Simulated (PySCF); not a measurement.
Single-point calculation of ZnH$_{2}$ (charge +1)

- system: ZnH$_{2}$, charge +1, multiplicity 2
- method: RPA/STO-3G, UHF (PySCF 2.14.0)

The geometry is that of the parent species in another charge or spin state. The geometry comes from this level: PBE0-D4/def2-TZVP.

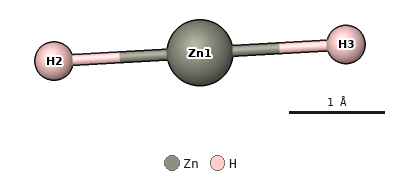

Fig. 1: The structure as given in the input (ball-and-stick view, seen at a tilt; atoms are numbered from 1 in the order of the input). Sticks mark near contacts. Bond lengths as drawn: H–Zn 1.54 Å.

**The input (input.py)**
```python
from pyscf import gto
from pyscf.gw.urpa import URPA

system = gto.M(
    atom=[
    ('Zn', (-0.003700, -0.021600, -0.004400)),
    ('H', (0.590600, 1.324200, 0.465500)),
    ('H', (-0.597900, -1.367400, -0.474400)),
],
    charge=1,
    max_memory=1860,
    verbose=4,
    basis='sto-3g',
    spin=1,
)

mf = system.UHF()
mf.conv_tol = 1e-10
mf.kernel()
if not mf.converged:
    mf = mf.newton().run(mf.mo_coeff, mf.mo_occ)

rpa = URPA(mf, frozen=5)
rpa.kernel()
e_exx = mf.e_tot
e_final = e_exx + rpa.e_corr
print('Final energy', e_final)
```

Hardware: 1 thread of Arm Neoverse V1, 24 GiB of memory available, shared host.

Run as:
```bash
OMP_NUM_THREADS=1 python input.py
```

**The program's output**
```
PySCF version 2.14.0

[INPUT] num. atoms = 3
[INPUT] num. electrons = 31
[INPUT] charge = 1
[INPUT] spin (= nelec alpha-beta = 2S) = 1
[INPUT] symmetry False subgroup None
[INPUT] Mole.unit = angstrom
[INPUT] Symbol           X                Y                Z      unit          X                Y                Z       unit  Magmom
[INPUT]  1 Zn    -0.003700000000  -0.021600000000  -0.004400000000 AA   -0.006991986661  -0.040818084291  -0.008314794948 Bohr   0.0
[INPUT]  2 H      0.590600000000   1.324200000000   0.465500000000 AA    1.116072249168   2.502375334149   0.879667510985 Bohr   0.0
[INPUT]  3 H     -0.597900000000  -1.367400000000  -0.474400000000 AA   -1.129867249877  -2.584011502730  -0.896486073494 Bohr   0.0

nuclear repulsion = 20.7299097402626
number of shells = 10
number of NR pGTOs = 60
number of NR cGTOs = 20
basis = sto-3g
ecp = {}

******** <class 'pyscf.scf.uhf.UHF'> ********
method = UHF
initial guess = minao
damping factor = 0
level_shift factor = 0
DIIS = <class 'pyscf.scf.diis.CDIIS'>
diis_start_cycle = 1
diis_space = 8
diis_damp = 0
SCF conv_tol = 1e-10
SCF conv_tol_grad = None
SCF max_cycles = 50
direct_scf = True
direct_scf_tol = 1e-13
number electrons alpha = 16  beta = 15
Set gradient conv threshold to 1e-05
init E= -1756.0283833774
  alpha nocc = 16  HOMO = -0.381870486693238  LUMO = -0.0444410008746161

WARN: beta  nocc = 15  HOMO -0.381870486693261 >= LUMO -0.381870486693238

WARN: HOMO -0.381870486693238 >= LUMO -0.381870486693238

cycle= 1 E= -1758.31688696222  delta_E= -2.29  |g|= 0.178  |ddm|= 1.43
  alpha nocc = 16  HOMO = -0.684918966845846  LUMO = -0.111245018051367
  beta  nocc = 15  HOMO = -0.678232595107921  LUMO = -0.111245019177639
  HOMO = -0.678232595108  LUMO = -0.111245019178  gap/eV = 15.42852
cycle= 2 E= -1758.33770318683  delta_E= -0.0208  |g|= 0.0304  |ddm|= 0.299
  alpha nocc = 16  HOMO = -0.677256665756804  LUMO = -0.0881389554561213
  beta  nocc = 15  HOMO = -0.608935587076106  LUMO = -0.0881389563889492
  HOMO = -0.608935587076  LUMO = -0.0881389563889  gap/eV = 14.17160
cycle= 3 E= -1758.33900994905  delta_E= -0.00131  |g|= 0.0152  |ddm|= 0.0658
  alpha nocc = 16  HOMO = -0.684589714331516  LUMO = -0.0898020452090381
  beta  nocc = 15  HOMO = -0.603791236995773  LUMO = -0.0898020459496567
  HOMO = -0.603791236996  LUMO = -0.0898020459497  gap/eV = 13.98636
cycle= 4 E= -1758.33965692345  delta_E= -0.000647  |g|= 0.0113  |ddm|= 0.0564
  alpha nocc = 16  HOMO = -0.680285556967329  LUMO = -0.0927938254657441
  beta  nocc = 15  HOMO = -0.584200438313599  LUMO = -0.0927938255404278
  HOMO = -0.584200438314  LUMO = -0.0927938255404  gap/eV = 13.37186
cycle= 5 E= -1758.34059805621  delta_E= -0.000941  |g|= 0.00497  |ddm|= 0.136
  alpha nocc = 16  HOMO = -0.678358133201864  LUMO = -0.0949133461449747
  beta  nocc = 15  HOMO = -0.574045320279384  LUMO = -0.0949133465568927
  HOMO = -0.574045320279  LUMO = -0.0949133465569  gap/eV = 13.03785
cycle= 6 E= -1758.34077189681  delta_E= -0.000174  |g|= 0.00168  |ddm|= 0.0796
  alpha nocc = 16  HOMO = -0.678265272663448  LUMO = -0.0957719413695693
  beta  nocc = 15  HOMO = -0.574579394969093  LUMO = -0.0957719418087051
  HOMO = -0.574579394969  LUMO = -0.0957719418087  gap/eV = 13.02901
cycle= 7 E= -1758.34077635304  delta_E= -4.46e-06  |g|= 0.000762  |ddm|= 0.00719
  alpha nocc = 16  HOMO = -0.678002164883882  LUMO = -0.0954901515404005
  beta  nocc = 15  HOMO = -0.574160348253084  LUMO = -0.0954901522503454
  HOMO = -0.574160348253  LUMO = -0.0954901522503  gap/eV = 13.02528
cycle= 8 E= -1758.34077688464  delta_E= -5.32e-07  |g|= 0.000183  |ddm|= 0.00395
  alpha nocc = 16  HOMO = -0.67799393366702  LUMO = -0.0955147940883203
  beta  nocc = 15  HOMO = -0.574283228399262  LUMO = -0.0955147949456182
  HOMO = -0.574283228399  LUMO = -0.0955147949456  gap/eV = 13.02795
cycle= 9 E= -1758.34077695704  delta_E= -7.24e-08  |g|= 7.14e-05  |ddm|= 0.00123
  alpha nocc = 16  HOMO = -0.677967986868396  LUMO = -0.0954710844142391
  beta  nocc = 15  HOMO = -0.574285332666431  LUMO = -0.0954710854142054
  HOMO = -0.574285332666  LUMO = -0.0954710854142  gap/eV = 13.02920
cycle= 10 E= -1758.34077696023  delta_E= -3.19e-09  |g|= 1.67e-06  |ddm|= 0.00014
  alpha nocc = 16  HOMO = -0.677967741048776  LUMO = -0.0954707832479992
  beta  nocc = 15  HOMO = -0.574283160150027  LUMO = -0.0954707843411949
  HOMO = -0.57428316015  LUMO = -0.0954707843412  gap/eV = 13.02915
cycle= 11 E= -1758.34077696024  delta_E= -7.96e-12  |g|= 1.5e-06  |ddm|= 7.17e-06
  alpha nocc = 16  HOMO = -0.677967839948435  LUMO = -0.0954710278736105
  beta  nocc = 15  HOMO = -0.574283384565584  LUMO = -0.0954710290491551
  HOMO = -0.574283384566  LUMO = -0.0954710290492  gap/eV = 13.02915
```

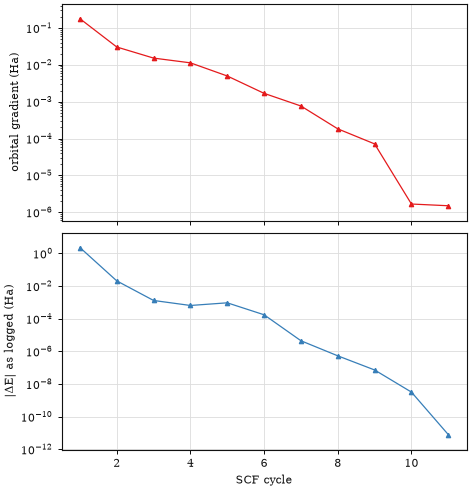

Fig. 2: Convergence of the self-consistent field: orbital gradient and size of the energy change against the SCF cycle. The residual falls at every step.

```
Extra cycle  E= -1758.34077696025  delta_E= -9.32e-12  |g|= 1.33e-06  |ddm|= 4.9e-06
converged SCF energy = -1758.34077696025  <S^2> = 0.80528895  2S+1 = 2.0545452

******** <class 'pyscf.gw.urpa.URPA'> ********
nocc = (np.int64(11), np.int64(10)), nmo = (15, 15)
frozen orbitals 5
mem_avail = 1735.02  mem_blk = 0.00  auxlen = 171

******** <class 'pyscf.df.df.DF'> ********
auxbasis = auxmol.basis = {'H': 'def2-svp-ri', 'Zn': 'def2-svp-ri'}
Lowest orbital energy difference: ( 5.7892e-01,  4.7881e-01)
E(URPA) = -1762.10917848884  E_corr = -0.0766449926000731  E_hf = -1762.03253349624
Final energy -1758.4174219528495
```

**Results in brief**

```csv
quantity,value
outcome,converged
total energy,−1758.417422 hartree
SCF energy,−1758.340777 hartree
correlation energy,−0.076645 hartree
basis functions,20
⟨S²⟩,0.805
wall time,0.89 s
peak memory,0.12 GiB
```

**Notes**

The record of the run, not the program, notes: dipole of an ion depends on the origin; logged alpha LUMO and gap are faulty.
